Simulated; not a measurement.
**YPb2: a trial structure relaxed**

Where does YPb2 go from the start given, Hg2Rh type (P4/mmm, No. 123)?

Program: an electronic-structure code. Level of theory: DFT PBE, scalar-relativistic, plane waves, PAW. These are calculated values, not measurements.

### 1 The starting structure

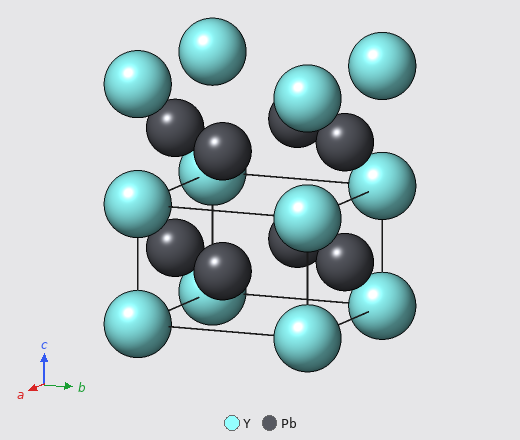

The starting structure, seen slightly off an axis (yttrium light teal, lead dark grey). 1×1×2 cells are drawn. Atoms on the faces are drawn again on the opposite ones.

Structure file:

```cif
data_structure
_symmetry_space_group_name_H-M 'P4/mmm'
_symmetry_Int_Tables_number 123
_cell_length_a 5.0067
_cell_length_b 5.0067
_cell_length_c 3.2982
_cell_angle_alpha 90.000
_cell_angle_beta 90.000
_cell_angle_gamma 90.000
_cell_volume 82.67
loop_
_atom_site_label
_atom_site_type_symbol
_atom_site_symmetry_multiplicity
_atom_site_Wyckoff_symbol
_atom_site_fract_x
_atom_site_fract_y
_atom_site_fract_z
_atom_site_occupancy
Y1 Y 1 a 0.00000 0.00000 0.00000 1
Pb1 Pb 2 e 0.00000 0.50000 0.50000 1
```

### 2 Probe: one point at the start

File input.yaml:

```yaml
crystal:
  lattice:
    - [5.0066509218, 0.0, 0.0]
    - [0.0, 5.0066509218, 0.0]
    - [0.0, 0.0, 3.2981629232]
  atoms:
    - { symbol: "Y", position: [0.0, 0.0, 0.0] }
    - { symbol: Pb, position: [0.0, 0.5, 0.5] }
    - { symbol: Pb, position: [0.5, 0.0, 0.5] }
basis:
  ecutwfc: 420
kpoints:
  mp_grid: { grid: [4, 4, 6] }
hamiltonian:
  xc: pbe
scf:
  occupations: { method: gaussian, width: 0.1 }
  lower_state_search: "off"
output:
  forces: true
  stress: true
  eigenvalues: true
```

The run is started by

```console
$ dft run input.yaml --threads 1 --pin off --max-ram 2560MiB --backend cpu --events-out ev --progress --plain --runs-dir out
```

Standard output, cut to the lines that bear on the results:

```text
Warning: RAYON_NUM_THREADS=1 ignored (pool sized by the plan → 1); use --threads N
[...]
Pseudopotentials: kind: paw
Pseudopotential: Y, paw, valence charge 11, recommended cutoff 420 eV (normal), Y.paw
Pseudopotential: Pb, paw, valence charge 14, recommended cutoff 420 eV (normal), Pb.paw
Functional definition: PBE
[...]
Crystal: 3 atoms, lattice volume = 82.674 Å³
Basis set: ecut = 420 eV, 1591 PW (Γ), exchange–correlation on 72×72×48 points (8 copies of the dense FFT grid, shifted against one another)
Bands: 24, of which v1, the nominal top of the filled ones, is band 20 counted from 1 (19 counted from 0)
Symmetry: 16 space group operations
Space group: P4/mmm (ITA 123), of the structure as read, at distance tolerance 4.4e-5 Å
k-points: 24 of 96
[...]
SCF iter   1: F=—  HF=-27661.394901 eV  |F-HF|=—  |Δ(HF+E_count)|=         —  Δρ=3.40e-3  dr2=8.09e-3  ethr=1.77e-3  ⟨swp⟩=6.5  Hψ=2659  notcnv=0
[...]
SCF iter   6: F=-27661.396419 eV  HF=-27661.396419 eV  |F-HF|=7.21e-9  |Δ(HF+E_count)|=   2.73e-8  Δρ=4.99e-6  dr2=1.69e-8  ethr=2.56e-10  ⟨swp⟩=7.2  Hψ=2800  notcnv=0
[...]
SCF converged after 6 iterations
Free energy (F): -27661.396419 eV
[...]
E sigma→0 (E₀):  -27661.392197 eV
Entropy (-TS):   -0.008445 eV (-2.815 meV/atom)
Fermi energy:    11.832326 eV
[...]
--- Forces (eV/Å), atoms counted from 1 ---
  atom   1  Y      0.00000000     0.00000000     0.00000000
  atom   2  Pb     0.00000000     0.00000000     0.00000000
  atom   3  Pb     0.00000000    -0.00000000     0.00000000
[...]
--- Stress (GPa, compression-positive) ---
       14.668263       0.000000       0.000000
        0.000000      14.668263       0.000000
        0.000000       0.000000      16.118372
  P = ⅓ Tr σ = 15.1516 GPa (151.516 kbar)
--- Band table (eV; the first three rows and the last of 24) ---
  k-point 0: bands = ["-30.4900", "-10.6971", "-10.6971", "-10.2778", "-5.2851", "-5.1844", "-5.1751", "-5.1177", "-5.0114", "-5.0114", "-4.9490", "-4.8820", "-4.8820", "-4.7871", "0.8352", "3.4741", "9.7242", "9.7242", "11.3427", "13.3470", "14.6216", "14.6216", "15.6614", "15.6614"]
[...]
```

Run time: 2.7 s. Hardware: 1 thread of Arm Neoverse V2, shared host; peak memory 0.34 GiB.

Read-out: pressure 15.2 GPa, largest force 0.00 eV/Å, gap on this mesh none (metal). With stress or forces this large, a rough relaxation on a coarse mesh goes ahead of the careful one.

### 3 Rough relaxation on the coarse mesh

input.yaml, as its differences from that of step 2:

```diff
@@ -22 +22,6 @@
   eigenvalues: true
+relax:
+  adjacent_minimum: "off"
+  f_tol: 0.04
+  max_steps: 70
+  cell: { stress_tol: 0.4 }
```

The run is started by

```console
$ dft run input.yaml --threads 1 --pin off --max-ram 2560MiB --backend cpu --events-out ev --progress --plain --runs-dir out
```

Standard output:

```text
Warning: RAYON_NUM_THREADS=1 ignored (pool sized by the plan → 1); use --threads N
Engine: dft, aarch64-unknown-linux-gnu
[... 4 set-up lines as earlier in the session ...]
  parameter kappa = 0.804
  parameter beta = 0.06672455060314922
  exchange = pbe_x(kappa = kappa, mu = beta*pi^2/3)
  correlation = pbe_c(beta = beta)
Crystal: 3 atoms, lattice volume = 82.674 Å³
Basis set: ecut = 420 eV, 1591 PW (Γ), exchange–correlation on 72×72×48 points (8 copies of the dense FFT grid, shifted against one another)
Bands: 24, of which v1, the nominal top of the filled ones, is band 20 counted from 1 (19 counted from 0)
[... 2 set-up lines as earlier in the session ...]
k-points: 24 of 96
Non-local potential: Y, projectors of the file, l = 0: 3, l = 1: 2, l = 2: 2, l = 3: 1
Non-local potential: Pb, projectors of the file, l = 0: 2, l = 1: 2, l = 2: 2, l = 3: 2
PAW form: soft (Blöchl's): semilocal exchange-correlation on the pseudo side does not see the compensation charge
PAW one-centre angular grid: Y, 590 points (default); XC on 64 Gauss nodes
PAW one-centre angular grid: Pb, 590 points (default); XC on 64 Gauss nodes
Initial density: superposition of atomic densities (neutral atoms: chi_scale 0, normalization atom), corrected by the library's trained network
Initial wavefunctions: pseudopotential atomic-orbital guess
Functional: x = pbe(κ = 0.804, μ = 0.2195149727645171), c = pbe(β = 0.06672455060314922)
SCF iter   1: F=—  HF=-27661.394901 eV  |F-HF|=—  |Δ(HF+E_count)|=         —  Δρ=3.40e-3  dr2=8.09e-3  ethr=1.77e-3  ⟨swp⟩=6.5  Hψ=2659  notcnv=0
preconditioner: auto → LDOS  [metal: Δε(μ)=0.081 eV  Ē_g=16.346 eV  σ=0.100 eV  W_gap=0.43  n_scr=18 (ndim 8)  ℏωp=24.8 eV  f_vac=0.024  D(μ)=1.72/eV (n_scr^D=10)  β→1.0]
SCF iter   2: F=—  HF=-27661.396301 eV  |F-HF|=—  |Δ(HF+E_count)|=   1.40e-3  Δρ=7.17e-4  dr2=5.12e-4  ethr=2.07e-5  ⟨swp⟩=2.5  Hψ=1215  notcnv=0  defer=2
SCF iter   3: F=—  HF=-27661.396416 eV  |F-HF|=—  |Δ(HF+E_count)|=   1.15e-4  Δρ=2.87e-4  dr2=4.76e-5  ethr=1.31e-6  ⟨swp⟩=2.0  Hψ=1039  notcnv=0  defer=2
SCF iter   4: F=—  HF=-27661.396419 eV  |F-HF|=—  |Δ(HF+E_count)|=   2.43e-6  Δρ=6.22e-5  dr2=3.37e-6  ethr=1.22e-7  ⟨swp⟩=2.0  Hψ=1036  notcnv=0  defer=2
SCF iter   5: F=—  HF=-27661.396419 eV  |F-HF|=—  |Δ(HF+E_count)|=   5.05e-7  Δρ=1.70e-5  dr2=2.05e-7  ethr=8.65e-9  ⟨swp⟩=2.0  Hψ=943  notcnv=0  defer=2
SCF iter   6: F=-27661.396419 eV  HF=-27661.396419 eV  |F-HF|=7.21e-9  |Δ(HF+E_count)|=   2.73e-8  Δρ=4.99e-6  dr2=1.69e-8  ethr=2.56e-10  ⟨swp⟩=7.2  Hψ=2800  notcnv=0
SCF 1 converged in 6 iterations: F = -27661.396419 eV  dr2 = 1.69e-8
relax step   1: F+E_penalty+E_count = -27661.39641924 eV  Δ(F+E_penalty+E_count) = +0.000e0 eV  max|allowed force component| = 6.508e-29 eV/Å  Δτ_max = 0.0000 Å  P = +15.152 GPa  Ω = 82.674 Å³  (6 SCF iters, dr2 threshold 1.00e-7 eV, accepted)
Crystal: 3 atoms, lattice volume = 94.376 Å³
Basis set: ecut = 420 eV, 1851 PW (Γ), exchange–correlation on 72×72×48 points (8 copies of the dense FFT grid, shifted against one another)
Initial density: handed on by an earlier stage of this run
Initial wavefunctions: those handed on with the density
iter 1 solved again at ethr=1.17e-3 eV; its pass at ethr=3.10e-3 eV (dr2=4.56e-1 eV) is discarded
SCF iter   1: F=—  HF=-27662.186365 eV  |F-HF|=—  |Δ(HF+E_count)|=         —  Δρ=1.02e-2  dr2=4.58e-1  ethr=1.17e-3  ⟨swp⟩=1.0  Hψ=3793  notcnv=0
preconditioner: auto → LDOS  [metal: Δε(μ)=0.036 eV  Ē_g=16.225 eV  σ=0.100 eV  W_gap=0.20  n_scr=18 (ndim 8)  ℏωp=23.3 eV  f_vac=0.046  D(μ)=1.73/eV (n_scr^D=10)  β→1.0]
SCF iter   2: F=—  HF=-27662.067379 eV  |F-HF|=—  |Δ(HF+E_count)|=   1.19e-1  Δρ=4.20e-3  dr2=1.43e-2  ethr=1.17e-3  ⟨swp⟩=2.9  Hψ=912  notcnv=0
SCF iter   3: F=—  HF=-27662.067124 eV  |F-HF|=—  |Δ(HF+E_count)|=   2.55e-4  Δρ=2.14e-3  dr2=6.25e-3  ethr=3.65e-5  ⟨swp⟩=2.0  Hψ=1158  notcnv=0  defer=2
SCF iter   4: F=—  HF=-27662.065275 eV  |F-HF|=—  |Δ(HF+E_count)|=   1.85e-3  Δρ=5.01e-4  dr2=2.82e-4  ethr=1.60e-5  ⟨swp⟩=2.0  Hψ=937  notcnv=0  defer=2
SCF iter   5: F=—  HF=-27662.065229 eV  |F-HF|=—  |Δ(HF+E_count)|=   4.59e-5  Δρ=1.35e-4  dr2=1.24e-5  ethr=7.24e-7  ⟨swp⟩=2.0  Hψ=940  notcnv=0  defer=2
SCF iter   6: F=—  HF=-27662.065237 eV  |F-HF|=—  |Δ(HF+E_count)|=   7.51e-6  Δρ=4.64e-5  dr2=1.19e-6  ethr=3.17e-8  ⟨swp⟩=2.0  Hψ=1020  notcnv=0  defer=2
SCF iter   7: F=-27662.065238 eV  HF=-27662.065238 eV  |F-HF|=5.36e-8  |Δ(HF+E_count)|=   1.21e-6  Δρ=8.64e-6  dr2=4.11e-8  ethr=7.69e-10  ⟨swp⟩=8.1  Hψ=2782  notcnv=0
SCF 2 converged in 7 iterations: F = -27662.065238 eV  dr2 = 4.11e-8
relax step   2: F+E_penalty+E_count = -27662.06523820 eV  Δ(F+E_penalty+E_count) = -6.688e-1 eV  max|allowed force component| = 7.547e-29 eV/Å  Δτ_max = 0.0000 Å  P = +4.335 GPa  Ω = 94.376 Å³  energy of the carried Pulay correction = -1.099e-3 eV  (7 SCF iters, dr2 threshold 3.00e-7 eV, accepted)
Crystal: 3 atoms, lattice volume = 100.202 Å³
Basis set: ecut = 420 eV, 1955 PW (Γ), exchange–correlation on 72×72×48 points (8 copies of the dense FFT grid, shifted against one another)
iter 1 solved again at ethr=1.96e-4 eV; its pass at ethr=3.10e-3 eV (dr2=7.65e-2 eV) is discarded
SCF iter   1: F=—  HF=-27662.184904 eV  |F-HF|=—  |Δ(HF+E_count)|=         —  Δρ=4.04e-3  dr2=7.76e-2  ethr=1.96e-4  ⟨swp⟩=1.1  Hψ=3378  notcnv=0
preconditioner: auto → LDOS  [metal: Δε(μ)=0.066 eV  Ē_g=15.976 eV  σ=0.100 eV  W_gap=0.35  n_scr=18 (ndim 8)  ℏωp=22.6 eV  f_vac=0.046  D(μ)=1.75/eV (n_scr^D=8)  β→1.0]
SCF iter   2: F=—  HF=-27662.164868 eV  |F-HF|=—  |Δ(HF+E_count)|=   2.00e-2  Δρ=1.61e-3  dr2=2.29e-3  ethr=1.96e-4  ⟨swp⟩=2.3  Hψ=818  notcnv=0
SCF iter   3: F=—  HF=-27662.164678 eV  |F-HF|=—  |Δ(HF+E_count)|=   1.90e-4  Δρ=6.34e-4  dr2=7.05e-4  ethr=5.86e-6  ⟨swp⟩=2.0  Hψ=961  notcnv=0
SCF iter   4: F=—  HF=-27662.164538 eV  |F-HF|=—  |Δ(HF+E_count)|=   1.40e-4  Δρ=2.05e-4  dr2=1.46e-4  ethr=1.81e-6  ⟨swp⟩=2.1  Hψ=921  notcnv=0
SCF iter   5: F=—  HF=-27662.164498 eV  |F-HF|=—  |Δ(HF+E_count)|=   3.97e-5  Δρ=5.58e-5  dr2=6.96e-6  ethr=3.75e-7  ⟨swp⟩=2.0  Hψ=675  notcnv=0
SCF iter   6: F=-27662.164498 eV  HF=-27662.164498 eV  |F-HF|=5.08e-8  |Δ(HF+E_count)|=   4.43e-7  Δρ=1.52e-5  dr2=2.20e-7  ethr=7.69e-10  ⟨swp⟩=6.0  Hψ=2933  notcnv=0
SCF 3 converged in 6 iterations: F = -27662.164498 eV  dr2 = 2.20e-7
relax step   3: F+E_penalty+E_count = -27662.16449785 eV  Δ(F+E_penalty+E_count) = -9.926e-2 eV  max|allowed force component| = 1.709e-29 eV/Å  Δτ_max = 0.0000 Å  P = +1.139 GPa  Ω = 100.202 Å³  energy of the carried Pulay correction = -1.565e-3 eV  (6 SCF iters, dr2 threshold 3.00e-7 eV, accepted)
Crystal: 3 atoms, lattice volume = 103.361 Å³
Basis set: ecut = 420 eV, 2007 PW (Γ), exchange–correlation on 72×72×48 points (8 copies of the dense FFT grid, shifted against one another)
iter 1 solved again at ethr=5.31e-5 eV; its pass at ethr=3.10e-3 eV (dr2=2.07e-2 eV) is discarded
SCF iter   1: F=—  HF=-27662.182534 eV  |F-HF|=—  |Δ(HF+E_count)|=         —  Δρ=2.16e-3  dr2=2.09e-2  ethr=5.31e-5  ⟨swp⟩=1.2  Hψ=3549  notcnv=0
preconditioner: auto → LDOS  [metal: Δε(μ)=0.073 eV  Ē_g=14.181 eV  σ=0.100 eV  W_gap=0.38  n_scr=22 (ndim 8)  ℏωp=20.3 eV  f_vac=0.050  D(μ)=1.81/eV (n_scr^D=8)  β→1.0]
SCF iter   2: F=—  HF=-27662.177591 eV  |F-HF|=—  |Δ(HF+E_count)|=   4.94e-3  Δρ=7.99e-4  dr2=6.86e-4  ethr=5.31e-5  ⟨swp⟩=2.0  Hψ=705  notcnv=0
SCF iter   3: F=—  HF=-27662.177498 eV  |F-HF|=—  |Δ(HF+E_count)|=   9.35e-5  Δρ=3.55e-4  dr2=2.36e-4  ethr=1.76e-6  ⟨swp⟩=2.0  Hψ=970  notcnv=0
SCF iter   4: F=—  HF=-27662.177470 eV  |F-HF|=—  |Δ(HF+E_count)|=   2.77e-5  Δρ=1.21e-4  dr2=5.14e-5  ethr=6.05e-7  ⟨swp⟩=2.5  Hψ=912  notcnv=0
SCF iter   5: F=—  HF=-27662.177461 eV  |F-HF|=—  |Δ(HF+E_count)|=   8.96e-6  Δρ=3.75e-5  dr2=3.06e-6  ethr=1.32e-7  ⟨swp⟩=2.0  Hψ=662  notcnv=0
SCF iter   6: F=-27662.177461 eV  HF=-27662.177461 eV  |F-HF|=4.76e-8  |Δ(HF+E_count)|=   4.23e-8  Δρ=1.00e-5  dr2=8.63e-8  ethr=7.69e-10  ⟨swp⟩=5.3  Hψ=2764  notcnv=0
SCF 4 converged in 6 iterations: F = -27662.177461 eV  dr2 = 8.63e-8
relax step   4: F+E_penalty+E_count = -27662.17746085 eV  Δ(F+E_penalty+E_count) = -1.296e-2 eV  max|allowed force component| = 1.872e-28 eV/Å  Δτ_max = 0.0000 Å  P = -0.099 GPa  Ω = 103.361 Å³  energy of the carried Pulay correction = -1.800e-3 eV  (6 SCF iters, dr2 threshold 3.00e-7 eV, accepted)
Basis set: ecut = 420 eV, 2007 PW (Γ), exchange–correlation on 80×80×48 points (8 copies of the dense FFT grid, shifted against one another)
Initial wavefunctions: pseudopotential atomic-orbital guess (no wavefunctions were taken with the density)
iter 1 solved again at ethr=4.25e-8 eV; its pass at ethr=3.10e-3 eV (dr2=1.66e-5 eV) is discarded
SCF iter   1: F=—  HF=-27662.179308 eV  |F-HF|=—  |Δ(HF+E_count)|=         —  Δρ=1.20e-4  dr2=2.16e-6  ethr=4.25e-8  ⟨swp⟩=3.8  Hψ=4454  notcnv=0
preconditioner: auto → LDOS  [metal: Δε(μ)=0.060 eV  Ē_g=14.109 eV  σ=0.100 eV  W_gap=0.31  n_scr=22 (ndim 8)  ℏωp=20.3 eV  f_vac=0.046  D(μ)=1.55/eV (n_scr^D=8)  β→1.0]
SCF iter   2: F=—  HF=-27662.179349 eV  |F-HF|=—  |Δ(HF+E_count)|=   4.07e-5  Δρ=2.57e-5  dr2=5.39e-7  ethr=5.53e-9  ⟨swp⟩=2.0  Hψ=949  notcnv=0
SCF iter   3: F=—  HF=-27662.179348 eV  |F-HF|=—  |Δ(HF+E_count)|=   2.08e-7  Δρ=9.35e-6  dr2=7.38e-8  ethr=1.38e-9  ⟨swp⟩=2.0  Hψ=947  notcnv=0
SCF iter   4: F=—  HF=-27662.179348 eV  |F-HF|=—  |Δ(HF+E_count)|=   1.62e-8  Δρ=2.34e-6  dr2=4.55e-9  ethr=1.89e-10  ⟨swp⟩=2.0  Hψ=933  notcnv=0
SCF iter   5: F=-27662.179348 eV  HF=-27662.179348 eV  |F-HF|=1.09e-11  |Δ(HF+E_count)|=  8.55e-10  Δρ=4.91e-7  dr2=2.26e-10  ethr=4.92e-12  ⟨swp⟩=4.8  Hψ=2152  notcnv=0
SCF 5 converged in 5 iterations: F = -27662.179348 eV  dr2 = 2.26e-10
relax step   5: F+E_penalty+E_count = -27662.17934847 eV  Δ(F+E_penalty+E_count) = -1.888e-3 eV  max|allowed force component| = 2.577e-28 eV/Å  Δτ_max = 0.0000 Å  P = -0.080 GPa  Ω = 103.361 Å³  stress off target by 1.20e-1 GPa  SCF on the basis re-selected at this cell (its energy is not comparable with the rows above)  (5 SCF iters)
basis re-selected at this cell: Δ(F+E_penalty+E_count) = -1.888e-3 eV, ΔP = +0.019 GPa vs the last step (what re-selecting the basis moved, of the pressure what is left beyond the Pulay correction that the steps carried, after the strain that the cell walked since its last selection, with what the two solves' SCF thresholds leave and, on support functions, any second-order correction that the steps lacked; it is no measure of the basis error at this ecutwfc). The dense FFT grid was sized anew with the basis: this SCF ran on 40×40×24 points, the steps before it on 36×36×24, so part of this shift can come from that change (see relax.cell in the input reference). This SCF's stress stands 1.20e-1 GPa from its target on what of the cell is left free (relax.cell.stress_tol is 4.00e-1 GPa) and its largest allowed force component is 2.58e-28 eV/Å (relax.f_tol is 4.00e-2 eV/Å): within both
SCF converged after 5 iterations
Free energy (F): -27662.179348 eV
Harris-Foulkes:  -27662.179348 eV  (|F-HF|=1.09e-11)
Internal energy: -27662.171608 eV  (E = F + TS)
E sigma→0 (E₀):  -27662.175478 eV
Entropy (-TS):   -0.007741 eV (-2.580 meV/atom)
Fermi energy:    8.883315 eV
--- Per-component energies (eV) ---
  E_band       = -257.662000
  E_kinetic    = 885.794638
  E_local      = -3156.357551  (includes V_loc(G=0)·N_el)
  E_nonlocal   = 748.875120
  E_hartree    = 1228.557178
  E_xc         = -613.627093
  E_vxc        = -462.816281  (∫ρ·V_xc dr)
  E_paw        = -23640.911200  (= ΣΔE_a)
  E_vpaw       = -730.272460  (= ΣTr[D̂ρ^β])
  E_aug_tail   = 0.000099  (compensation charges beyond the density's cutoff)
  E_ewald      = -3114.502799
  E_smearing   = -0.007741  (= −TS)
  E_closure    = -0.000000  (closes the sum)
  Σ components = -27662.179348   (vs F -27662.179348, Δ=0.00e0)
--- Forces (eV/Å), atoms counted from 1 ---
  atom   1  Y      0.00000000     0.00000000     0.00000000
  atom   2  Pb    -0.00000000     0.00000000     0.00000000
  atom   3  Pb     0.00000000    -0.00000000     0.00000000
  max |Σ_I F_I| component: 3.08e-28 eV/Å
--- Stress (GPa, compression-positive) ---
       -0.059925       0.000000       0.000000
        0.000000      -0.059925       0.000000
        0.000000       0.000000      -0.120377
  P = ⅓ Tr σ = -0.0801 GPa (-0.801 kbar)
--- Band table (eV; the first three rows and the last of 24) ---
  k-point 0: bands = ["-34.1079", "-14.1547", "-14.1547", "-13.9288", "-8.0253", "-7.9775", "-7.9381", "-7.9131", "-7.8406", "-7.8406", "-7.8337", "-7.8110", "-7.8110", "-7.7597", "-1.1587", "0.6354", "6.9421", "6.9421", "8.3413", "10.1851", "10.8856", "10.8856", "12.0713", "12.0713"]
  k-point 1: bands = ["-34.0998", "-14.1458", "-14.1458", "-14.0393", "-7.9645", "-7.9337", "-7.9139", "-7.8935", "-7.8592", "-7.8592", "-7.8304", "-7.8304", "-7.8227", "-7.7579", "-0.8176", "0.9422", "6.9115", "6.9115", "8.6851", "10.3061", "10.3288", "10.6539", "10.6539", "10.8947"]
  k-point 2: bands = ["-34.0836", "-14.2524", "-14.1279", "-14.1279", "-7.9249", "-7.8994", "-7.8994", "-7.8987", "-7.8650", "-7.8650", "-7.8478", "-7.8007", "-7.7542", "-7.7389", "0.0927", "1.7965", "6.5824", "6.7325", "6.7325", "8.0916", "10.6636", "10.9865", "10.9865", "11.4230"]
  k-point 23: bands = ["-34.0756", "-14.3364", "-14.1070", "-14.1070", "-7.9549", "-7.9426", "-7.9157", "-7.8940", "-7.8759", "-7.8759", "-7.8604", "-7.8604", "-7.6905", "-7.6905", "1.3447", "1.3447", "6.8270", "6.8270", "7.1771", "8.0353", "9.9837", "10.3104", "10.9752", "11.2544"]
--- Relaxed structure (4 steps of the walk, 4 accepted, 1 SCFs on fresh bases) ---
  F+E_penalty+E_count = -27662.17934847 eV   max|allowed force component| = 2.577e-28 eV/Å   (the final SCF, on the basis selected at the relaxed cell)
  cell:  # Å, volume = 103.3614 Å³
    - [5.449882641436824, -8.853715162665341e-34, 0.0]
    - [-8.853715162665341e-34, 5.449882641436824, 0.0]
    - [0.0, 0.0, 3.480039029708243]
  atoms:
    - { symbol: Y, position: [-2.9426582281093445e-36, 2.504389981369655e-37, 0.0] }
    - { symbol: Pb, position: [9.641901428273146e-37, 0.5000000000000001, 0.5000000000000001] }
    - { symbol: Pb, position: [0.5000000000000001, -3.5061459739174884e-37, 0.5000000000000001] }
```

Run time: 15 s. Hardware: 1 thread of Arm Neoverse V2, shared host; peak memory 0.38 GiB.

Relaxation path:

| step | energy from step 1 (eV/cell) | largest force component (eV/Å) | pressure (GPa) | volume (Å³) |
| --- | --- | --- | --- | --- |
| 1 | 0.0000 | 0.0000 | 15.15 | 82.67 |
| 2 | -0.6688 | 0.0000 | 4.34 | 94.38 |
| 3 | -0.7681 | 0.0000 | 1.14 | 100.20 |
| 4 | -0.7810 | 0.0000 | -0.10 | 103.36 |
| 5 | -0.7829 | 0.0000 | -0.08 | 103.36 |

Step 1 is the start. Step 5 repeats the geometry before it on a plane-wave basis chosen anew for that cell, so its energy need not be comparable with the rows above.

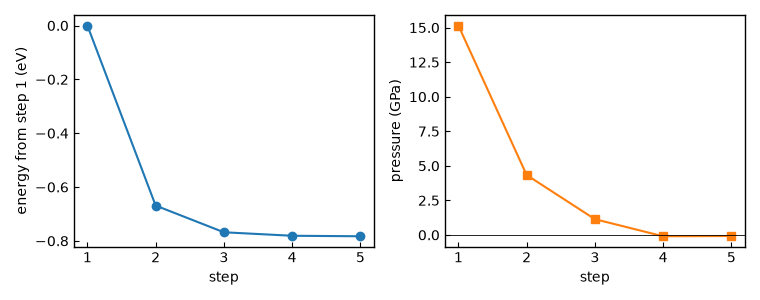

Energy and pressure along the relaxation.

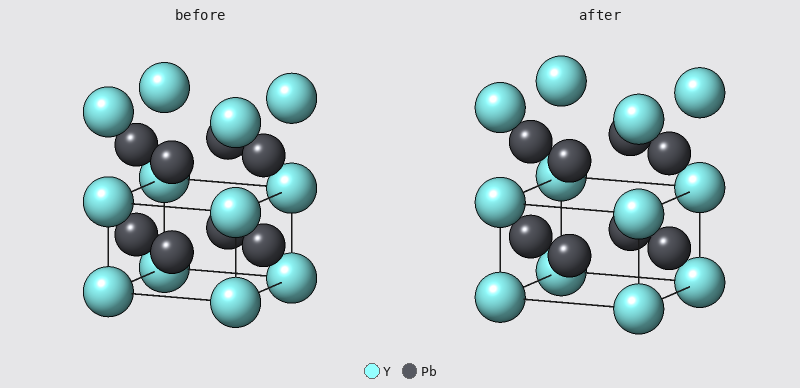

The structure before (left) and after (right) the relaxation, drawn at the same scale.

|  | before | after | change |
| --- | --- | --- | --- |
| a (Å) | 5.007 | 5.450 | +8.9 % |
| b (Å) | 5.007 | 5.450 | +8.9 % |
| c (Å) | 3.298 | 3.480 | +5.5 % |
| volume (Å³/atom) | 27.56 | 34.45 | +25.0 % |
| shortest distance (Å) | 2.998 | 3.233 | +7.9 % |
| space group (0.01 Å) | P4/mmm | P4/mmm | same |

The run keeps the 16 symmetry operations of the start, so it could not have lowered the symmetry.

[end of part 1 of 2]
